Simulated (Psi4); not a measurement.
**CCSD/6-31G(d) (spherical functions) run of C4H8 (cis-2-butene)**

Aim: the energy change on altering one bond length of C4H8 (cis-2-butene) at CCSD/6-31G* (spherical functions), from 2 runs. 

The results are computed with Psi4 1.11.

1 further run of the same task is left out (set aside as unsound or not needed). Runs told in other sessions of the task aren't counted.

## (1) The system as given

C4H8 has 12 atoms, charge 0, and is taken as a singlet. As SMILES, `C/C=C\C`. Geometry: relaxed at PBE0-D4/def2-TZVP.

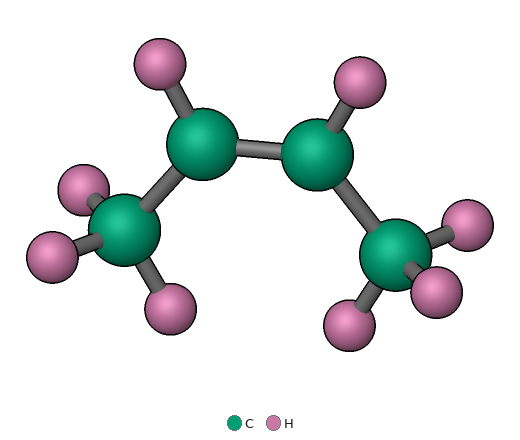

Viewed from a chosen angle; carbon teal, hydrogen pink.

## (2) The energy at CCSD/6-31G(d) (spherical functions)

Input file job.py:

```python
import psi4

psi4.set_memory(2200000000)
psi4.set_num_threads(1)
psi4.set_output_file('run.log', False)

mol = psi4.geometry("""
0 1
C     -1.93128120     2.38067697    -0.19290324
C     -1.27467696     0.18441837     1.44541372
C      0.52099749    -1.53241671     1.06212057
C      2.32050809    -1.68484202    -1.10057649
H     -3.90118841     2.26706664    -0.81490660
H     -1.74708960     4.15575341     0.85372157
H     -0.74562924     2.51203183    -1.87209498
H     -2.41361490    -0.01260447     3.14552472
H      0.72223443    -3.01135417     2.47586248
H      2.11620980    -3.48631793    -2.09733144
H      2.05670232    -0.17094463    -2.47229089
H      4.27684706    -1.60148620    -0.43255831
units bohr
symmetry c1
""")

options = {'basis': '6-31G*', 'reference': 'rhf', 'puream': True, 'e_convergence': 1e-09, 'd_convergence': 1e-08, 'scf_type': 'pk', 'num_frozen_docc': 4}
psi4.set_options(options)

result = psi4.energy("ccsd")
print(f'ccsd energy: {result:.10f} Eh')
```

Launch:

```console
python job.py
```

run.log:

```text
[...]
  Running in c1 symmetry.
[...]
  Nuclear repulsion =  117.996749242944048
[...]
  Multiplicity = 1
[...]
  Nalpha       = 16
  Nbeta        = 16
[...]
    Number of basis functions: 72
[...]
   @RHF iter   1:  -156.00178805839687   -7.48010e-01   5.30404e-03 ADIIS/DIIS
[...]
   @RHF iter  10:  -156.10638648683766   -3.92220e-12   4.02856e-09 DIIS
[...]
    Orbital Energies [Eh]
    ---------------------
    Doubly Occupied:
       1A    -11.219561     2A    -11.217903     3A    -11.212927
       4A    -11.212913     5A     -1.076183     6A     -0.977642
       7A     -0.891220     8A     -0.717367     9A     -0.650723
      10A     -0.570659    11A     -0.569711    12A     -0.550748
      13A     -0.533288    14A     -0.509608    15A     -0.469828
      16A     -0.338240
[...]
  @RHF Final Energy:  -156.10638648683766
   => Energetics <=
    Nuclear Repulsion Energy =            117.9967492429440483
    One-Electron Energy =                -442.7692330975218056
    Two-Electron Energy =                 168.6660973677401216
    Total Energy =                       -156.1063864868376641
[...]
 Multipole Moments:
 ------------------------------------------------------------------------------------
     Multipole            Electronic (a.u.)      Nuclear  (a.u.)        Total (a.u.)
 ------------------------------------------------------------------------------------
 L = 1.  Multiply by 2.5417464519 to convert [e a0] to [Debye]
 Dipole X            :         -0.4508274            0.4644041            0.0135767
 Dipole Y            :         -0.8065301            0.8309975            0.0244674
 Dipole Z            :          1.5010089           -1.5469917           -0.0459828
 Magnitude           :                                                    0.0538275
[...]
      * MP2 total energy                      = -156.617671250208616
[...]
      * CCSD total energy                     = -156.668135372910967
```

The script printed:

```text
ccsd energy: -156.6681353729 Eh
```

It took 9.3 s on 1 thread of Intel Xeon 6975P-C (Granite Rapids), shared host; peak memory 0.39 GiB.

## (3) The distorted shape at the same level

Input file c4h8.json:

```json
{
  "schema_name": "qcschema_input",
  "schema_version": 1,
  "molecule": {
    "schema_name": "qcschema_molecule",
    "schema_version": 2,
    "symbols": ["C", "C", "C", "C", "H", "H", "H", "H", "H", "H", "H", "H"],
    "geometry": [-1.90063173, 2.65094749, -0.04336355, -1.24402749, 0.45468889, 1.59495342, 0.55164696, -1.26214619, 1.21166027, 2.35115756, -1.4145715, -0.9510368, -3.87053894, 2.53733716, -0.6653669, -1.71644013, 4.42602393, 1.00326127, -0.71497977, 2.78230235, -1.72255528, -2.38296543, 0.25766605, 3.29506442, 0.7528839, -2.74108365, 2.62540217, 2.1162098, -3.48631793, -2.09733144, 2.08735179, 0.09932589, -2.3227512, 4.30749653, -1.33121568, -0.28301861],
    "molecular_charge": 0,
    "molecular_multiplicity": 1,
    "fix_symmetry": "c1"
  },
  "driver": "energy",
  "model": {
    "method": "ccsd",
    "basis": "6-31G*"
  },
  "keywords": {
    "reference": "rhf",
    "puream": true,
    "e_convergence": 1e-09,
    "d_convergence": 1e-08,
    "scf_type": "pk",
    "num_frozen_docc": 4
  }
}
```

Launch:

```console
psi4 --qcschema c4h8.json -n 1 --memory 2200MB
```

stdout:

```text
[...]
  Running in c1 symmetry.
[...]
  Nuclear repulsion =  117.409394571763542
[...]
  Multiplicity = 1
[...]
  Nalpha       = 16
  Nbeta        = 16
[...]
    Number of basis functions: 72
[...]
   @RHF iter   1:  -155.98621552639031   -8.27339e-01   5.27810e-03 ADIIS/DIIS
[...]
   @RHF iter  11:  -156.09229185692459   -9.20863e-12   9.81578e-09 DIIS
[...]
    Orbital Energies [Eh]
    ---------------------
    Doubly Occupied:
       1A    -11.232343     2A    -11.221602     3A    -11.219936
       4A    -11.214242     5A     -1.076561     6A     -0.973469
       7A     -0.886699     8A     -0.716906     9A     -0.650556
      10A     -0.572033    11A     -0.566565    12A     -0.543963
      13A     -0.524537    14A     -0.501767    15A     -0.471952
      16A     -0.337845
[...]
  @RHF Final Energy:  -156.09229185692459
   => Energetics <=
    Nuclear Repulsion Energy =            117.4093945717635421
    One-Electron Energy =                -441.5814183542162255
    Two-Electron Energy =                 168.0797319255281081
    Total Energy =                       -156.0922918569245894
[...]
 Multipole Moments:
 ------------------------------------------------------------------------------------
     Multipole            Electronic (a.u.)      Nuclear  (a.u.)        Total (a.u.)
 ------------------------------------------------------------------------------------
 L = 1.  Multiply by 2.5417464519 to convert [e a0] to [Debye]
 Dipole X            :         -0.4486081            0.4513860            0.0027778
 Dipole Y            :         -0.6221437            0.7162020            0.0940583
 Dipole Z            :          1.6085887           -1.6105076           -0.0019189
 Magnitude           :                                                    0.0941189
[...]
      * MP2 total energy                      = -156.605388487985351
[...]
      * CCSD total energy                     = -156.656706525904980
[...]
```

The result, in JSON:

```text
{
 "driver": "energy",
 "model": {
  "method": "ccsd",
  "basis": "6-31G*"
 },
 "success": true,
 "return_result": -156.65670652590498,
 "properties": {
  "calcinfo_nbasis": 72,
  "calcinfo_nmo": 72,
  "calcinfo_nalpha": 16,
  "calcinfo_nbeta": 16,
  "calcinfo_natom": 12,
  "nuclear_repulsion_energy": 117.40939457176354,
  "return_energy": -156.65670652590498,
  "scf_one_electron_energy": -441.5814183542162,
  "scf_two_electron_energy": 168.0797319255281,
  "scf_dipole_moment": [0.0027778398344223687, 0.0940582823189533, -0.0019189150076359685],
  "scf_total_energy": -156.0922918569246,
  "scf_iterations": 11,
  "mp2_same_spin_correlation_energy": -0.11983785457035862,
  "mp2_opposite_spin_correlation_energy": -0.3932587764894228,
  "mp2_singles_energy": -4.454862346460199e-28,
  "mp2_doubles_energy": -0.5130966310597814,
  "mp2_correlation_energy": -0.5130966310597814,
  "mp2_total_energy": -156.60538848798535,
  "ccsd_same_spin_correlation_energy": -0.1104944758204558,
  "ccsd_opposite_spin_correlation_energy": -0.4539201931589547,
  "ccsd_singles_energy": 0.0,
  "ccsd_doubles_energy": -0.5644146689794105,
  "ccsd_correlation_energy": -0.5644146689794104,
  "ccsd_total_energy": -156.65670652590498,
  "ccsd_iterations": 16
 }
}
```

It took 11 s on 1 thread of Intel Xeon 6975P-C (Granite Rapids), shared host; peak memory 0.38 GiB.

## (4) Summary of results

Level: CCSD/6-31G* (spherical functions), 4 core orbitals frozen.

| quantity | value |
| --- | --- |
| first shape: total energy | -156.66814 Eh |
| first shape: HOMO energy (Hartree–Fock orbitals) | -9.20 eV |
| first shape: LUMO energy (Hartree–Fock orbitals) | 5.38 eV |
| first shape: HOMO–LUMO gap (Hartree–Fock orbitals) | 14.59 eV |
| first shape: correlation energy (4 core orbitals frozen) | -561.7 mEh |
| first shape: T1 diagnostic | 0.010 |
| distorted shape: total energy | -156.65671 Eh |
| distorted shape: HOMO energy (Hartree–Fock orbitals) | -9.19 eV |
| distorted shape: LUMO energy (Hartree–Fock orbitals) | 5.19 eV |
| distorted shape: HOMO–LUMO gap (Hartree–Fock orbitals) | 14.38 eV |
| distorted shape: correlation energy (4 core orbitals frozen) | -564.4 mEh |
| distorted shape: T1 diagnostic | 0.010 |
| energy change with the C4–H10 bond stretched from 1.095 to 1.259 Å | 0.311 eV |

What this shows: With the C4–H10 bond stretched from 1.095 to 1.259 Å the energy rises by 0.31 eV (7.2 kcal/mol). The first shape isn't relaxed at this level, so the change isn't measured from a minimum.
